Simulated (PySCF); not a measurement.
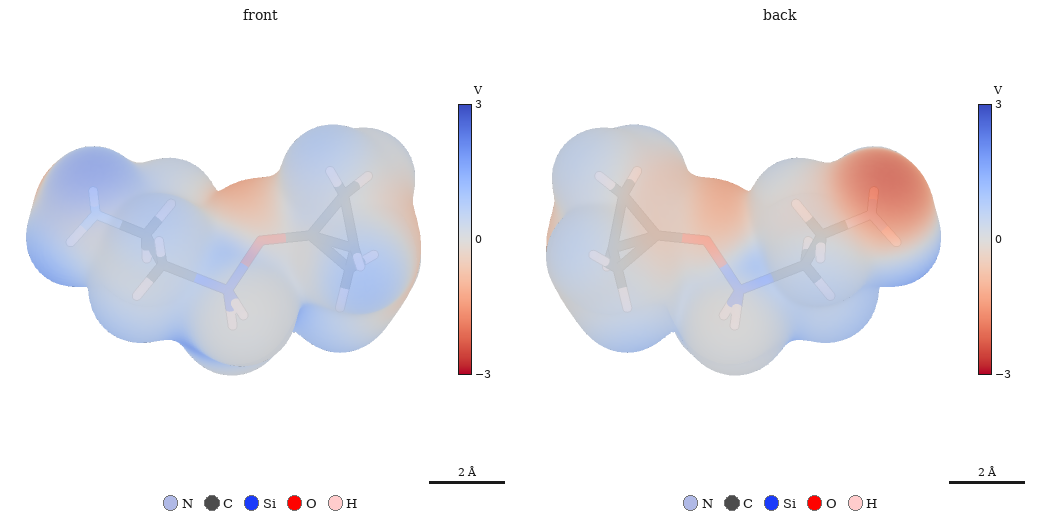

Figure 1: C₆H₁₃NOSi. The electrostatic potential painted on the density surface at 0.002 e/bohr³, seen from the front and from behind; the colour scale runs from red (negative) to blue (positive).

Geometry: GFN2-xTB.

Theory: PBE0/pcSseg-1, SCF density, gas phase, non-relativistic in PySCF.

```xyz
22

N    -4.0011   -0.0104    0.4342
C    -2.6417    0.1579   -0.0480
C    -1.9208   -1.1494   -0.3989
Si   -0.1471   -0.9032   -1.0074
O     0.5384   -0.0801    0.2177
C     1.8127    0.3313    0.3753
C     2.8483    0.7827   -0.6003
C     3.1486   -0.3297    0.3645
C     2.6629    0.3771    1.6003
H    -4.0059   -0.5825    1.2731
H    -4.5612   -0.4908   -0.2634
H    -2.0821    0.6870    0.7264
H    -2.6863    0.8007   -0.9310
H    -2.4822   -1.6670   -1.1796
H    -1.9338   -1.8022    0.4775
H     0.5359   -2.1835   -1.2324
H    -0.0961   -0.1218   -2.2481
H     2.6917    0.5139   -1.6378
H     3.3268    1.7466   -0.4609
H     3.5009   -1.3250    0.2096
H     3.1262    1.3151    1.8889
H     2.3554   -0.2337    2.4395
```

### Which sites attract a positive test charge, and which a negative one?

A positive charge is drawn to the negative regions and a negative charge to the positive ones. The most negative region (about −2.0 V) lies over N1, the most positive (about +1.4 V) over Si4 and H11. N1 is a likely acceptor of a hydrogen bond.

The PBE0/pcSseg-1 NMR shielding run behind this (22 atoms in its input) took 50 s on one thread of Arm Neoverse V2, with a peak memory of 1.1 GiB. The host was shared with other jobs.
